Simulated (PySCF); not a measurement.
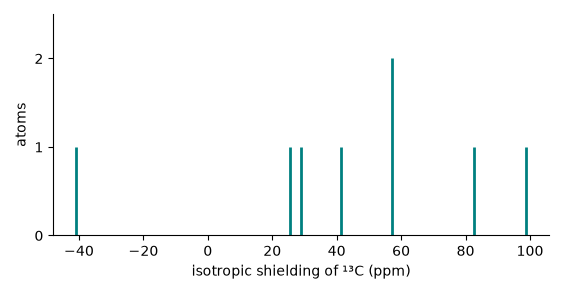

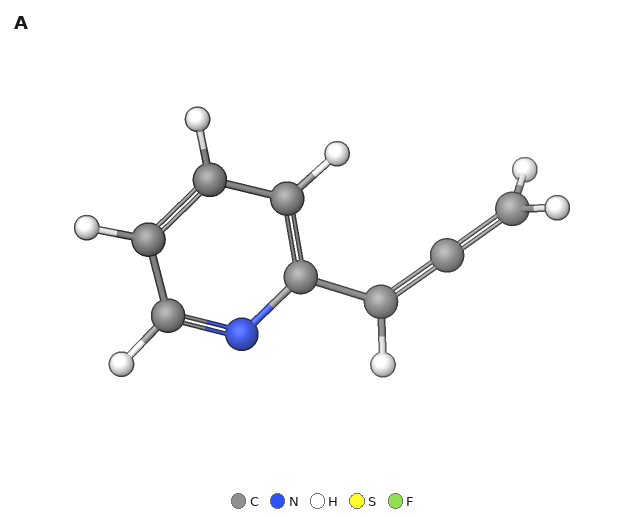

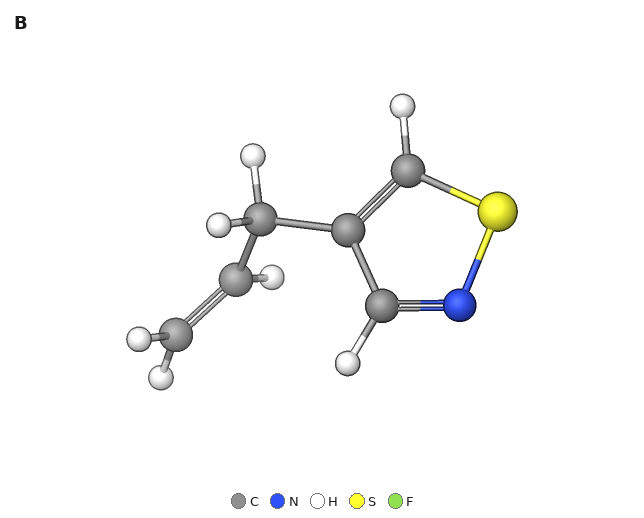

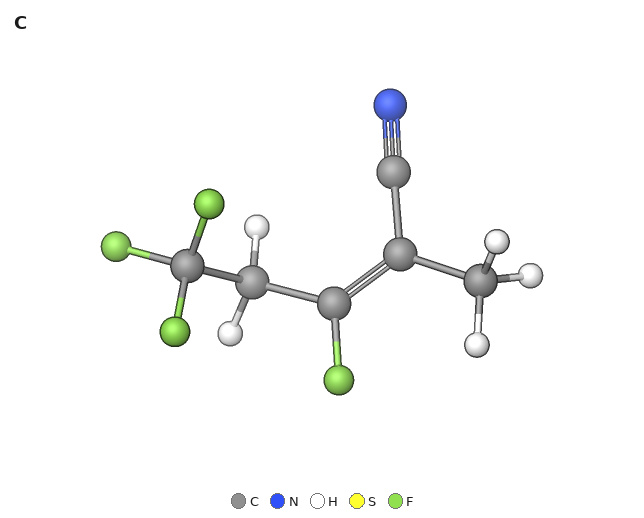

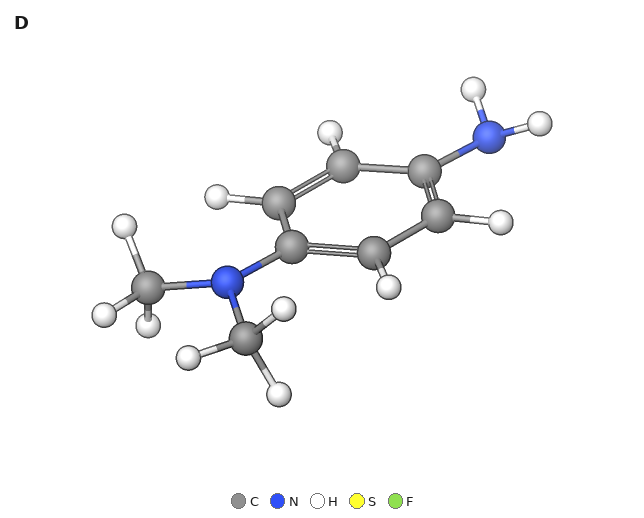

The sticks are computed shieldings of one of the molecules, for one fixed geometry (PBE0-D3(BJ)/def2-SVP) with near-equal lines merged to their mean. Low shielding means a high chemical shift. Method: GIAO PBE0/pcSseg-1 NMR shielding, non-relativistic, IEF-PCM tetrahydrofuran (PySCF 2.14.0).

Which molecule gives this pattern?

A, `C=C=Cc1ccccn1`. Its 8 C atoms give lines at −41.0, 25.5, 28.8, 41.2, 57.2 (2 atoms), 82.6, 98.8 ppm.

Timing: 4 timed runs behind this (PBE0/pcSseg-1 NMR shielding; inputs of 15 to 22 atoms) needed 17 to 65 s of wall time each, on one thread of various AMD EPYC and Intel Xeon processors. The hosts were shared, so the times are rough.
